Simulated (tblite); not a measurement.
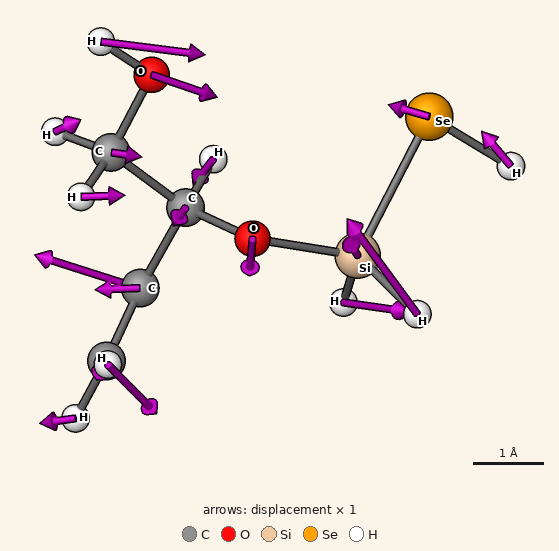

A relaxation of C$_{4}$H$_{10}$O$_{2}$SeSi. The starting structure is drawn; purple arrows show the displacements, at their true length. The two geometries are superimposed by the best rigid fit.

Style: ball-and-stick. Shown at a tilt.

These are results of GFN2-xTB geometry optimisation, gas phase (tblite 0.8.0), not measurements. 

Question: What happened in the run?

Answer: The energy falls by 83.6 kJ/mol in 179 geometry steps. An H atom moves most after the best rigid fit: 2.05 Å. By element the largest moves are H 2.05 Å, O 1.10 Å, Se 0.67 Å, C 0.67 Å, Si 0.60 Å. Some distances before and after: O–Se 4.357 → 2.821 Å, O–Si 1.739 → 1.614 Å, H–Se 1.540 → 1.437 Å, H–O 1.002 → 0.962 Å. Among the angles between lasting bonds that change: C–O–Si 110.4° → 128.0°, O–Si–H 110.3° → 100.6°, Si–Se–H 90.2° → 97.3°. Groups turn about O–Si by about 110°, C–O by about 100°, C–C by about 50°.

Time and hardware: the GFN2-xTB geometry optimisation behind this (18 atoms in its input) took 2.6 s on one thread of Arm Neoverse N1, with a peak memory of 0.18 GiB. The host was shared, so the time is rough.
